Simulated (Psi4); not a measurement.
# CO2 (carbon dioxide): M06-L/cc-pVQZ-F12 (density fitting, sweep point 3)

Aim: the vertical singlet–triplet gap of CO2 (carbon dioxide) at M06-L/cc-pVQZ-F12 (density fitting, sweep point 3), from 2 runs. 

The calculation is run with Psi4 1.11.

**1. The molecule**

The species is CO2 (3 atoms), meant as a singlet with charge 0. As SMILES, `O=C=O`. The shape is that of a GFN2-xTB optimisation.

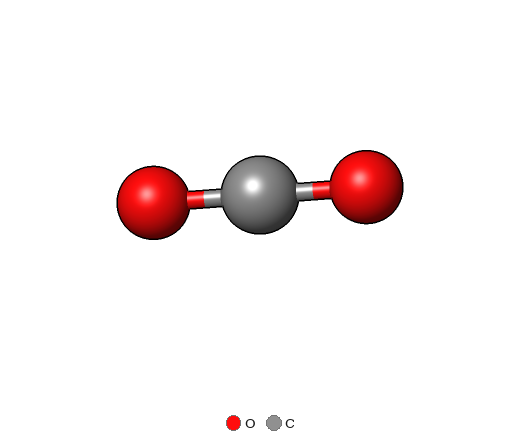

The structure, seen from a chosen angle (oxygen red, carbon grey).

**2. The energy at M06-L/cc-pVQZ-F12 (density fitting, sweep point 3)**

File co2.in:

```
memory 1.6 GB

molecule system {
  O      0.69422869    -2.03994045     0.16480302
  C      0.00032125     0.00017008     0.00018897
  O     -0.69454994     2.03977038    -0.16497309
  units bohr
  symmetry c1
}

set globals {
  basis cc-pVQZ-F12
  reference rks
  puream true
  scf_type df
  dft_radial_points 99
  dft_spherical_points 590
}

E, wfn = energy('m06-l', return_wfn=True)
```

Started as:

```sh
$ psi4 -i co2.in -o co2.out -n 1
```

co2.out:

```text
[...]
  Running in c1 symmetry.
[...]
  Nuclear repulsion =   59.228958280880633
[...]
  Multiplicity = 1
[...]
  Nalpha       = 11
  Nbeta        = 11
[...]
    Number of basis functions: 261
[...]
   @DF-RKS iter   1:  -188.51824063514928   -2.75002e-01   2.64296e-03 DIIS/ADIIS
[...]
   @DF-RKS iter   8:  -188.66754432090195   -5.46423e-07   3.67624e-07 DIIS
[...]
    Orbital Energies [Eh]
    ---------------------
    Doubly Occupied:
       1A    -19.039690     2A    -19.039678     3A    -10.213285
       4A     -1.133488     5A     -1.094124     6A     -0.524796
       7A     -0.483897     8A     -0.483897     9A     -0.477845
      10A     -0.340758    11A     -0.340758
[...]
  @DF-RKS Final Energy:  -188.66754432090195
   => Energetics <=
    Nuclear Repulsion Energy =             59.2289582808806330
    One-Electron Energy =                -374.7735979397255619
    Two-Electron Energy =                 149.5203267109193632
    DFT Exchange-Correlation Energy =     -22.6432313729764090
    Empirical Dispersion Energy =           0.0000000000000000
    VV10 Nonlocal Energy =                  0.0000000000000000
    Total Energy =                       -188.6675443209019534
[...]
 Multipole Moments:
 ------------------------------------------------------------------------------------
     Multipole            Electronic (a.u.)      Nuclear  (a.u.)        Total (a.u.)
 ------------------------------------------------------------------------------------
 L = 1.  Multiply by 2.5417464519 to convert [e a0] to [Debye]
 Dipole X            :          0.0002341           -0.0000008            0.0002333
 Dipole Y            :          0.0002405           -0.0000004            0.0002402
 Dipole Z            :          0.0000000           -0.0000000            0.0000000
 Magnitude           :                                                    0.0003348
[...]
```

It took 33 s on 1 thread of AMD EPYC 9R45 (Zen 5), shared host; peak memory 1.4 GiB.

**3. The triplet**

File job.dat:

```
memory 1.6 GB

molecule {
  0 3
  O      0.69422869    -2.03994045     0.16480302
  C      0.00032125     0.00017008     0.00018897
  O     -0.69454994     2.03977038    -0.16497309
  units bohr
  symmetry c1
}

set {
  basis cc-pVQZ-F12
  reference uks
  puream true
  scf_type df
  dft_radial_points 99
  dft_spherical_points 590
  maxiter 150
}

e_tot, wfn = energy("m06-l", return_wfn=True)
```

Started as:

```sh
$ psi4 -n 1 job.dat job.out
```

job.out:

```text
[...]
  Running in c1 symmetry.
[...]
  Nuclear repulsion =   59.228958280880633
[...]
  Multiplicity = 3
[...]
  Nalpha       = 12
  Nbeta        = 10
[...]
    Number of basis functions: 261
[...]
   @DF-UKS iter   1:  -188.24713322592513   -3.89473e-03   2.13557e-03 DIIS/ADIIS
[...]
   @DF-UKS iter  10:  -188.35487794445606   -4.64892e-07   5.58468e-07 DIIS
[...]
   @S^2 Observed:                2.006685655E+00
[...]
    Orbital Energies [Eh]
    ---------------------
    Alpha Occupied:
       1A    -19.073331     2A    -19.073307     3A    -10.134368
       4A     -1.163026     5A     -1.126816     6A     -0.553743
       7A     -0.529590     8A     -0.505178     9A     -0.492885
      10A     -0.407362    11A     -0.370659    12A     -0.026319
    Alpha Virtual:
      13A     -0.015955    14A      0.011682    15A      0.013256
      16A      0.020204    17A      0.023405    18A      0.068888
      19A      0.078270    20A      0.087646    21A      0.101979
      22A      0.114827    23A      0.114890    24A      0.120993
      25A      0.169572    26A      0.233715    27A      0.260010
[...]
  @DF-UKS Final Energy:  -188.35487794445606
   => Energetics <=
    Nuclear Repulsion Energy =             59.2289582808806330
    One-Electron Energy =                -374.3750217831682789
    Two-Electron Energy =                 149.4505487904420420
    DFT Exchange-Correlation Energy =     -22.6593632326104810
    Empirical Dispersion Energy =           0.0000000000000000
    VV10 Nonlocal Energy =                  0.0000000000000000
    Total Energy =                       -188.3548779444560637
[...]
 Multipole Moments:
 ------------------------------------------------------------------------------------
     Multipole            Electronic (a.u.)      Nuclear  (a.u.)        Total (a.u.)
 ------------------------------------------------------------------------------------
 L = 1.  Multiply by 2.5417464519 to convert [e a0] to [Debye]
 Dipole X            :         -0.0064938           -0.0000008           -0.0064946
 Dipole Y            :         -0.0022752           -0.0000004           -0.0022755
 Dipole Z            :          0.0000000           -0.0000000            0.0000000
 Magnitude           :                                                    0.0068817
[...]
```

Wall time 68 s (1 thread of AMD EPYC 9R45 (Zen 5), shared host); peak memory 1.4 GiB.

**4. Summary of results**

Level: M06-L/cc-pVQZ-F12 (density fitting, sweep point 3).

```
                                        quantity          value
                           singlet: total energy  -188.66754 Eh
                          singlet: dipole moment         0.00 D
                            singlet: HOMO energy       -9.27 eV
                            singlet: LUMO energy       -0.31 eV
                          singlet: HOMO–LUMO gap        8.97 eV
                           triplet: total energy  -188.35488 Eh
                          triplet: dipole moment         0.02 D
     triplet: HOMO energy (highest over α and β)       -0.72 eV
                                   triplet: ⟨S²⟩          2.007
vertical energy of the triplet above the singlet       8.508 eV
```

In words: At this shape the triplet lies 8.51 eV (821 kJ/mol) above the singlet.
